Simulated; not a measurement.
One cell, run at 5 values of the plane-wave cutoff (density cutoff scaled with it).
SiPb2 (Fm-3m, 3 atoms in the cell); DFT PBE, scalar-relativistic, plane waves, PAW; 10×10×10 k-mesh, Fermi–Dirac smearing of 0.15 eV.
ΔE is the free energy less its value at the largest setting, 600 eV.
Dashed lines or grey bands mark the tolerance: 1 meV/atom.
Values: 250 eV, 300 eV, 420 eV, 500 eV and 600 eV.

How do the results converge (to 1 meV/atom)?

The free energy is within 1 meV/atom of the largest setting's value from 420 eV on. It is off by 430 meV/atom at 250 eV and 33 meV/atom at 300 eV (always above it). The smaller bases give higher energies, which fall towards the limit as the basis grows.

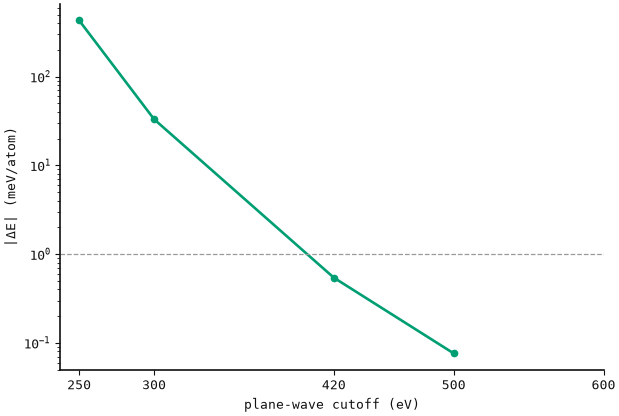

Timing: 5 timed runs behind this (PBE phonon) took 55 s to 3.2 min of wall time each (median 1.7 min), on one thread of Arm Neoverse N1. The hosts were shared with other jobs. The program was a development build.
